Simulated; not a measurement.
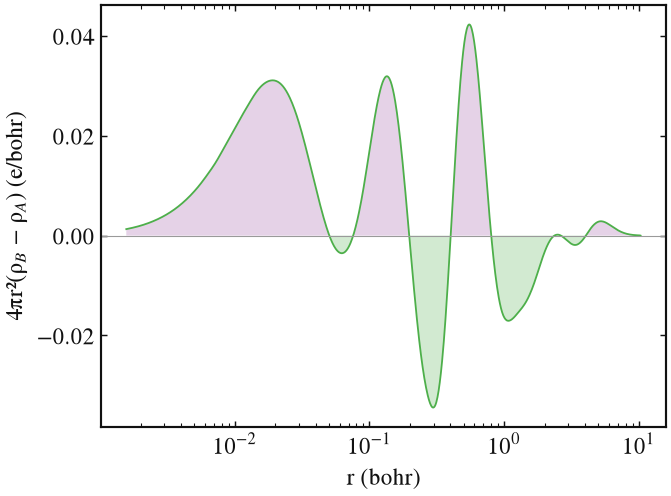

The neutral germanium atom in [Ar] 3d10 4s2 4p2 (high spin) was computed by two methods: PBE; PBEsol. Both runs are scalar-relativistic, spin-polarised and spherical. Computed with the in-house radial solver.

The plot shows the radial density of run B less that of run A; on the logarithmic r axis, areas aren't charges.

A is PBEsol and B is PBE.

How do the two densities differ?

Answer. B holds 0.020 electrons more than A where the difference is positive (most at r = 0.55 bohr) and as many fewer where it is negative (most at r = 0.30 bohr), out of 32 electrons.

Cost: of two timed runs behind this, the shorter took 0.21 s of wall time and the longer 0.22 s, on one thread (processor not recorded).
